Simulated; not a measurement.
## Geometry relaxation, with input and output: GeH5BrO4 (part 1 of 2)

- system: GeH5BrO4
- method: RKS PBE/def2-SVP

The input holds or restrains some coordinates. It belongs to a series of runs on one base structure; here: pulled along the bonds that form and break, towards end B. Figures and captions count atoms from 1; the log counts them from 0 in places.

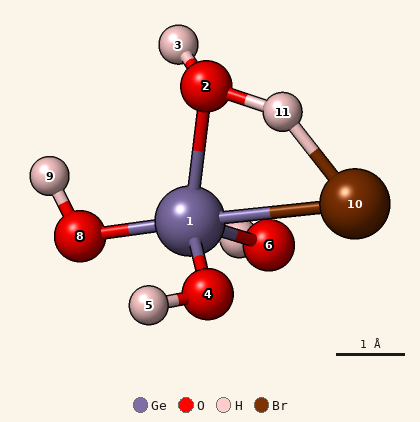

**Figure 1.** The input geometry (ball-and-stick view, seen at a tilt; atoms are numbered from 1 in the order of the input). Sticks mark near contacts. Bond lengths as drawn: Br–Ge 2.70 Å, Br–H 1.75 Å, Ge–O 1.77 to 2.12 Å and H–O 1.01 to 1.25 Å.

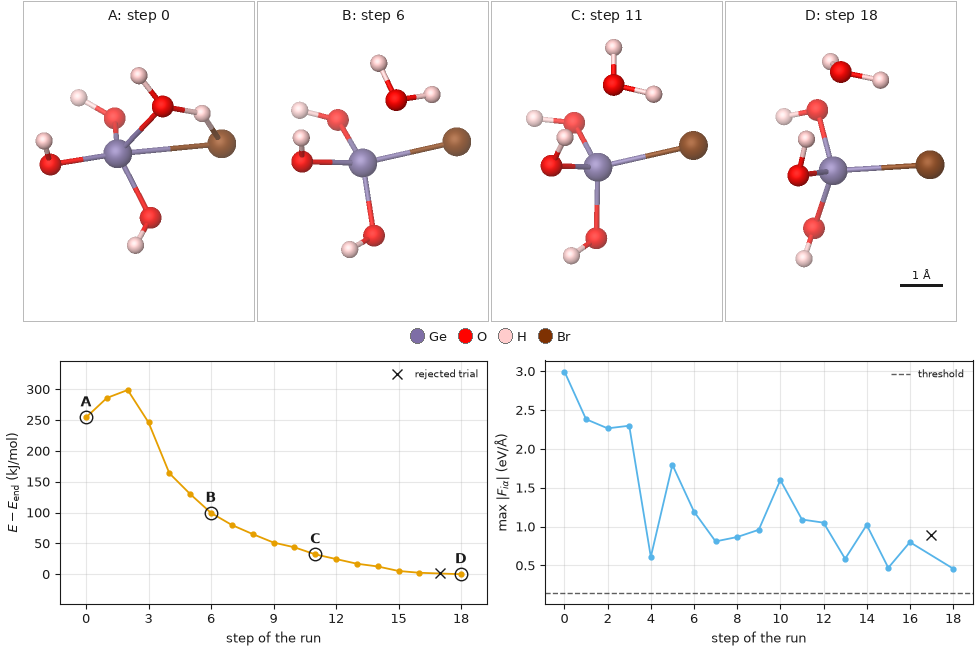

**Figure 2.** Frames of the restrained relaxation (ball-and-stick view, seen at a tilt) above the curves, on which the letters mark them (the first geometry is step 0 here and step 1 in the log).

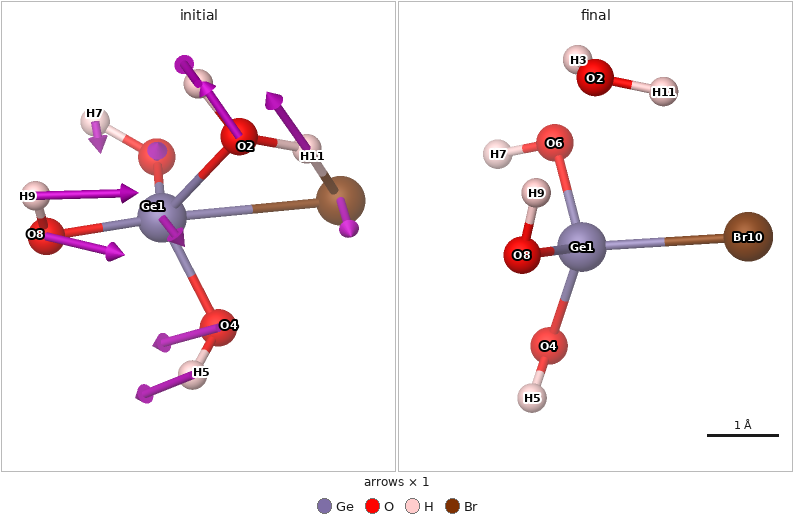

**Figure 3.** Before (left) and after (right) the restrained relaxation, at one scale (ball-and-stick view, seen at a tilt). The pink arrows give the displacements, at true length. The energy falls by 254.3 kJ/mol in 18 geometry steps. The largest force component goes from 3 to 0.46 eV/Å. The line search rejected the trial step at point 17 (counted from 0) and went back. The largest move after the best rigid fit is that of H9, 1.51 Å. Largest moves by element: H 1.51 Å, O 1.37 Å, Br 1.11 Å, Ge 0.57 Å. Distances before and after: Br10–H11 1.745 → 2.751 Å, Ge1–O2 2.120 → 2.973 Å, Ge1–Br10 2.700 → 2.383 Å, O2–H11 1.255 → 0.993 Å. Bonds break: Br10–H11 (1.75 → 2.75 Å), Ge1–O2 (2.12 → 2.97 Å). Among the angles that change: O8–Ge1–Br10 176.5° → 112.0°, O4–Ge1–Br10 67.1° → 112.0°, H3–O2–H11 139.3° → 102.5°. (Atoms are counted from 1 in the order of the input.)

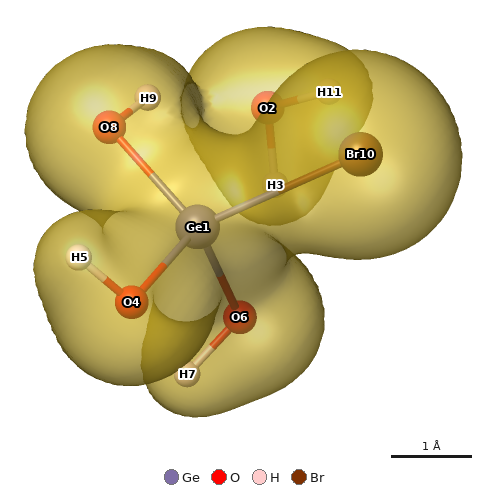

**Figure 4.** Isosurface of the total electron density at 0.2 e/Å³ (yellow), seen at an oblique angle. At this value the surface is in one piece. On the grid the lowest density along these lines, outside the cores, is 0.24 e/Å³ (O···H, 1.85 Å), 0.97 e/Å³ (Ge–O, 1.77 Å), 0.54 e/Å³ (Ge–Br, 2.38 Å) and 2.3 e/Å³ (O–H, 0.98 Å).

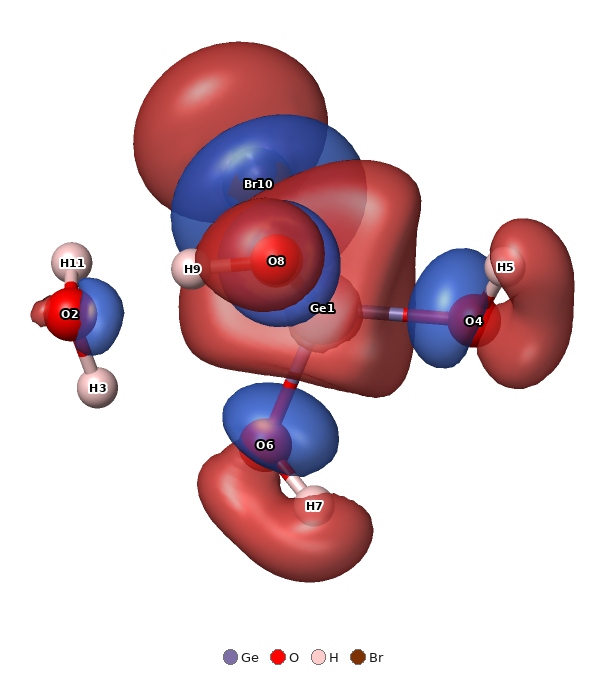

**Figure 5.** One frontier orbital at ±0.08 Å⁻³ᐟ² (blue and red are the two phases), seen face on. The LUMO, at −2.07 eV. Its weight (Hirshfeld) is mainly on Ge1 (30 %), Br10 (30 %), O8 (10 %), O4 (10 %) and O6 (10 %).

The input and output of the run follow.

### Input file
```yaml
crystal:
  periodic: [false, false, false]
  atoms:
    - { symbol: Ge, position_ang: [0.0, 0.0, 0.0] }
    - { symbol: O, position_ang: [0.0, 0.0, 2.12] }
    - { symbol: H, position_ang: [-0.9095, -0.2814, 2.4571] }
    - { symbol: O, position_ang: [1.6691, 0.0, -0.5894] }
    - { symbol: H, position_ang: [1.9855, -0.9521, -0.7061] }
    - { symbol: O, position_ang: [-0.8337, 1.4443, -0.5894] }
    - { symbol: H, position_ang: [-1.7915, 1.2136, -0.8118] }
    - { symbol: O, position_ang: [-0.8337, -1.4443, -0.5894] }
    - { symbol: H, position_ang: [-1.2883, -1.91, 0.183] }
    - { symbol: Br, position_ang: [1.416, 2.1354, 0.8514] }
    - { symbol: H, position_ang: [0.6903, 1.0411, 2.0012] }
basis:
  gaussian: { orbitals: def2-SVP }
hamiltonian:
  xc: pbe
relax:
  f_tol: 0.15
  max_steps: 25
  restrain:
    - { distance: [0, 9], at: 2.4, k: 30.0 }
    - { distance: [10, 1], at: 1.01, k: 30.0 }
    - { distance: [0, 1], at: 2.97, k: 30.0 }
    - { distance: [10, 9], at: 2.75, k: 30.0 }
output:
  orbitals: {}
```

Run as:
```bash
dft run input.yaml --threads 4 --pin off --max-ram 5120MiB --backend cpu --events-out ev --progress --plain --runs-dir out
```

### Log
```
The last accepted step is kept in [file] (removed where the run ends without a failure and the disk answers)
Engine: dft, aarch64-unknown-linux-gnu
Functional definition: PBE
  parameter kappa = 0.804
  parameter beta = 0.06672455060314922
  exchange = pbe_x(kappa = kappa, mu = beta*pi^2/3)
  correlation = pbe_c(beta = beta)
1558 factors; their error is unknown
mean field evaluation 1: about -134767.4036 eV, gradient 1.0e2 eV
mean field evaluation 2: about -134693.5322 eV, gradient 2.2e2 eV
mean field evaluation 4: about -134784.3838 eV, gradient 2.5e1 eV
mean field evaluation 8: about -134785.4896 eV, gradient 1.7e-1 eV
mean field evaluation 16: about -134785.3856 eV, gradient 2.0e-3 eV
mean field -134785.38557713 eV, -4953.2715591437 hartree, gradient 4.2e-5 eV, S^2 0.000000; 0 other end points of the search recorded, 0 dependent functions left out
the calculation of the forces begins
reference -134785.38561515 eV, -4953.2715605410 hartree; 52, 52 occupied and 93, 93 virtual orbitals, 1558 factors
relax step   1: F+E_penalty+E_count = -134785.38557713 eV  Δ(F+E_penalty+E_count) = +0.000e0 eV  max|allowed force component| = 2.996e0 eV/Å  E_restraint = 28.22663222 eV  max|allowed force component, restraints' pulls added| = 2.443e1 eV/Å  Δτ_max = 0.0000 Å  (31 SCF iters, accepted)
  distance Ge 0 - Br 9 = 2.7000 Å
  distance H 10 - O 1 = 1.2548 Å
  distance Ge 0 - O 1 = 2.1200 Å
  distance H 10 - Br 9 = 1.7453 Å
these checks for a lower state are left out or cut short: starts, cluster_reference, orbital_swaps, neighbouring_geometries, increment
1558 factors; their error is unknown
mean field -134785.05800078 eV, -4953.2595209349 hartree, gradient 2.0e-5 eV, S^2 0.000000; 0 other end points of the search recorded, 0 dependent functions left out
[... from here on the field's lines of each further geometry are left out, up to the last ...]
relax step   2: F+E_penalty+E_count = -134785.05800078 eV  Δ(F+E_penalty+E_count) = +3.276e-1 eV  max|allowed force component| = 2.383e0 eV/Å  E_restraint = 13.33537254 eV  max|allowed force component, restraints' pulls added| = 1.548e1 eV/Å  Δτ_max = 0.1949 Å  (36 SCF iters, accepted)
relax step   3: F+E_penalty+E_count = -134784.92411824 eV  Δ(F+E_penalty+E_count) = +1.339e-1 eV  max|allowed force component| = 2.265e0 eV/Å  E_restraint = 4.38179705 eV  max|allowed force component, restraints' pulls added| = 9.423e0 eV/Å  Δτ_max = 0.1948 Å  (35 SCF iters, accepted)
relax step   4: F+E_penalty+E_count = -134785.46901349 eV  Δ(F+E_penalty+E_count) = -5.449e-1 eV  max|allowed force component| = 2.299e0 eV/Å  E_restraint = 0.35206087 eV  max|allowed force component, restraints' pulls added| = 3.983e0 eV/Å  Δτ_max = 0.1942 Å  (36 SCF iters, accepted)
relax step   5: F+E_penalty+E_count = -134786.32365932 eV  Δ(F+E_penalty+E_count) = -8.546e-1 eV  max|allowed force component| = 6.096e-1 eV/Å  E_restraint = 0.01754075 eV  max|allowed force component, restraints' pulls added| = 1.177e0 eV/Å  Δτ_max = 0.1946 Å  (36 SCF iters, accepted)
relax step   6: F+E_penalty+E_count = -134786.67365406 eV  Δ(F+E_penalty+E_count) = -3.500e-1 eV  max|allowed force component| = 1.796e0 eV/Å  E_restraint = 0.00673003 eV  max|allowed force component, restraints' pulls added| = 2.114e0 eV/Å  Δτ_max = 0.1936 Å  (34 SCF iters, accepted)
relax step   7: F+E_penalty+E_count = -134786.99058646 eV  Δ(F+E_penalty+E_count) = -3.169e-1 eV  max|allowed force component| = 1.193e0 eV/Å  E_restraint = 0.00091684 eV  max|allowed force component, restraints' pulls added| = 1.023e0 eV/Å  Δτ_max = 0.1949 Å  (31 SCF iters, accepted)
relax step   8: F+E_penalty+E_count = -134787.19345624 eV  Δ(F+E_penalty+E_count) = -2.029e-1 eV  max|allowed force component| = 8.099e-1 eV/Å  E_restraint = 0.00590717 eV  max|allowed force component, restraints' pulls added| = 8.099e-1 eV/Å  Δτ_max = 0.1933 Å  (31 SCF iters, accepted)
relax step   9: F+E_penalty+E_count = -134787.34647113 eV  Δ(F+E_penalty+E_count) = -1.530e-1 eV  max|allowed force component| = 8.662e-1 eV/Å  E_restraint = 0.00464307 eV  max|allowed force component, restraints' pulls added| = 8.662e-1 eV/Å  Δτ_max = 0.2000 Å  (30 SCF iters, accepted)
relax step  10: F+E_penalty+E_count = -134787.48888864 eV  Δ(F+E_penalty+E_count) = -1.424e-1 eV  max|allowed force component| = 9.592e-1 eV/Å  E_restraint = 0.00699503 eV  max|allowed force component, restraints' pulls added| = 1.113e0 eV/Å  Δτ_max = 0.1947 Å  (31 SCF iters, accepted)
relax step  11: F+E_penalty+E_count = -134787.56829261 eV  Δ(F+E_penalty+E_count) = -7.940e-2 eV  max|allowed force component| = 1.599e0 eV/Å  E_restraint = 0.01295676 eV  max|allowed force component, restraints' pulls added| = 2.034e0 eV/Å  Δτ_max = 0.1943 Å  (34 SCF iters, accepted)
relax step  12: F+E_penalty+E_count = -134787.68703658 eV  Δ(F+E_penalty+E_count) = -1.187e-1 eV  max|allowed force component| = 1.092e0 eV/Å  E_restraint = 0.00894250 eV  max|allowed force component, restraints' pulls added| = 9.731e-1 eV/Å  Δτ_max = 0.2000 Å  (34 SCF iters, accepted)
relax step  13: F+E_penalty+E_count = -134787.76590486 eV  Δ(F+E_penalty+E_count) = -7.887e-2 eV  max|allowed force component| = 1.051e0 eV/Å  E_restraint = 0.02138815 eV  max|allowed force component, restraints' pulls added| = 1.051e0 eV/Å  Δτ_max = 0.1944 Å  (34 SCF iters, accepted)
relax step  14: F+E_penalty+E_count = -134787.84452130 eV  Δ(F+E_penalty+E_count) = -7.862e-2 eV  max|allowed force component| = 5.859e-1 eV/Å  E_restraint = 0.01645416 eV  max|allowed force component, restraints' pulls added| = 5.271e-1 eV/Å  Δτ_max = 0.2000 Å  (34 SCF iters, accepted)
relax step  15: F+E_penalty+E_count = -134787.89057871 eV  Δ(F+E_penalty+E_count) = -4.606e-2 eV  max|allowed force component| = 1.022e0 eV/Å  E_restraint = 0.01249746 eV  max|allowed force component, restraints' pulls added| = 8.286e-1 eV/Å  Δτ_max = 0.1976 Å  (31 SCF iters, accepted)
relax step  16: F+E_penalty+E_count = -134787.96629022 eV  Δ(F+E_penalty+E_count) = -7.571e-2 eV  max|allowed force component| = 4.701e-1 eV/Å  E_restraint = 0.01011327 eV  max|allowed force component, restraints' pulls added| = 2.200e-1 eV/Å  Δτ_max = 0.1998 Å  (34 SCF iters, accepted)
relax step  17: F+E_penalty+E_count = -134787.99646991 eV  Δ(F+E_penalty+E_count) = -3.018e-2 eV  max|allowed force component| = 8.001e-1 eV/Å  E_restraint = 0.00831270 eV  max|allowed force component, restraints' pulls added| = 5.367e-1 eV/Å  Δτ_max = 0.2000 Å  (32 SCF iters, accepted)
relax step  18: F+E_penalty+E_count = -134787.99634549 eV  Δ(F+E_penalty+E_count) = +1.244e-4 eV  max|allowed force component| = 8.967e-1 eV/Å  E_restraint = 0.01237065 eV  max|allowed force component, restraints' pulls added| = 7.403e-1 eV/Å  Δτ_max = 0.1951 Å  (31 SCF iters, rejected (line search))
the calculation of the forces begins
reference -134788.02143191 eV, -4953.3684250202 hartree; 52, 52 occupied and 93, 93 virtual orbitals, 1558 factors
relax step  19: F+E_penalty+E_count = -134788.02139683 eV  Δ(F+E_penalty+E_count) = -2.493e-2 eV  max|allowed force component| = 4.601e-1 eV/Å  E_restraint = 0.00897279 eV  max|allowed force component, restraints' pulls added| = 9.711e-2 eV/Å  Δτ_max = 0.0974 Å  (31 SCF iters, accepted)
  distance Ge 0 - Br 9 = 2.3829 Å
  distance H 10 - O 1 = 0.9928 Å
  distance Ge 0 - O 1 = 2.9730 Å
  distance H 10 - Br 9 = 2.7507 Å
1558 factors; their error is unknown
mean field evaluation 160: about -134770.2489 eV, gradient 1.0e2 eV
mean field -134788.02139683 eV, -4953.3684237311 hartree, gradient 1.8e-5 eV, S^2 0.000000; 1 other end points of the search recorded, 0 dependent functions left out
the calculation of the forces begins
reference -134788.02143191 eV, -4953.3684250202 hartree; 52, 52 occupied and 93, 93 virtual orbitals, 1558 factors
Total energy: -134788.02143191 eV, -4953.3684250202 hartree
Atom 0 at     0.482848     0.183033    -0.209398 Å, force     0.358475     0.251217     0.172139 eV/Å
Atom 1 at    -0.921955    -0.079716     2.397559 Å, force     0.298521     0.394865     0.150515 eV/Å
Atom 2 at    -1.429820     0.503677     1.785852 Å, force     0.082492    -0.085286     0.065345 eV/Å
Atom 3 at     1.082933     0.097138    -1.880620 Å, force    -0.007456    -0.024300     0.031652 eV/Å
Atom 4 at     1.592862    -0.730051    -1.994271 Å, force    -0.014711     0.039611    -0.012280 eV/Å
Atom 5 at    -1.042820     1.131995    -0.228078 Å, force    -0.013198    -0.027499    -0.040701 eV/Å
Atom 6 at    -1.521365     0.945950    -1.062900 Å, force     0.044660     0.030939     0.076560 eV/Å
Atom 7 at     0.302179    -1.471412     0.390604 Å, force    -0.004555     0.027792     0.008825 eV/Å
Atom 8 at    -0.171890    -1.331730     1.256444 Å, force     0.014993    -0.003496     0.026813 eV/Å
Atom 9 at     1.908030     1.488801     1.184127 Å, force    -0.299071    -0.280768    -0.317089 eV/Å
Atom 10 at    -0.176803     0.508916     2.687280 Å, force    -0.460150    -0.323074    -0.161780 eV/Å
Dipole moment:    -0.189135    -0.024329    -0.162130 e Å
```

### Trajectory as extended XYZ (Å, eV, eV/Å), 19 frames, from step=1 to step=19
```
11
Properties=species:S:1:pos:R:3:forces:R:3 step=1 energy=-134785.38558
Ge    0.0000    0.0000    0.0000    1.1448   1.6651   1.0711
O     0.0000    0.0000    2.1200   -0.8899  -1.3661  -1.6250
H    -0.9095   -0.2814    2.4571    1.1402   0.9184  -0.0249
O     1.6691    0.0000   -0.5894    0.6134  -2.9963  -0.8186
H     1.9855   -0.9521   -0.7061   -0.3459   0.9582  -0.1465
O    -0.8337    1.4443   -0.5894   -2.4200  -0.5554  -0.5721
H    -1.7915    1.2136   -0.8118    1.0901   0.2419   0.0448
O    -0.8337   -1.4443   -0.5894   -0.9963  -1.1649   1.5016
H    -1.2883   -1.9100    0.1830    0.5858   0.4656  -1.1888
Br    1.4160    2.1354    0.8514    0.3823   1.2713   2.0589
H     0.6903    1.0411    2.0012   -0.3046   0.5622  -0.3005
11
Properties=species:S:1:pos:R:3:forces:R:3 step=2 energy=-134785.05800
Ge    0.0412    0.0608   -0.1084    0.5855   0.7263   1.7185
O     0.0081   -0.0124    2.2640    1.1677  -0.6669  -2.0114
H    -0.9174   -0.2770    2.4668    0.2683   1.2823   0.4221
O     1.6951   -0.0164   -0.6092    1.1972  -2.3827  -1.1538
H     1.9852   -0.9558   -0.7090    0.0183   0.0611  -0.3027
O    -0.8558    1.4605   -0.6037   -2.2013   0.1288  -0.7598
H    -1.7916    1.2125   -0.8138    0.2456   0.1143  -0.1858
O    -0.8339   -1.4428   -0.5816   -0.3280  -0.2197   1.0808
H    -1.2834   -1.9046    0.1794    0.4640   0.4242  -0.7085
Br    1.4520    2.1977    0.7105    0.0237   0.8571   1.8849
H     0.6048    0.9242    2.1316   -1.4410  -0.3249   0.0157
```

Cost: the PBE/def2-SVP relaxation behind this (11 atoms in its input) took 39 s on 4 threads of Arm Neoverse V1, with a peak memory of 0.23 GiB. The host was shared, so the time is rough. The program was a development build.
